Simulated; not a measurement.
# Electrostatic potential of 1T-CaI₂ monolayer

1T-CaI₂ monolayer between vacuum on both sides (r²SCAN-D4, 12 × 12 k-points in the plane). The curve is the electrostatic potential energy of an electron, averaged over planes parallel to the surface; zero is the valence edge.

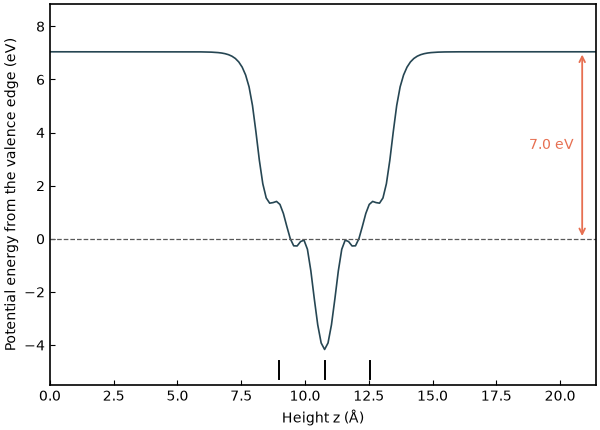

Away from the layers the potential is flat, and its height above the valence edge is the ionisation energy: 7.0 eV on both faces. The ticks at the foot mark the three atomic layers, 3.5 Å from the first to the last. Near the atoms the curve depends on how their cores are smoothed; only its flat parts count here. The sheet is a model: the run doesn't tell whether it can be made.

Values given without a source come from calculations.

Measured cost: 18 s on 4 threads of Intel Xeon Platinum 8488C (Sapphire Rapids), shared host (SCF, bands and DOS, r2SCAN-D4, CaI2, 3 atoms, k-mesh 12×12×1, cutoff 500 eV).
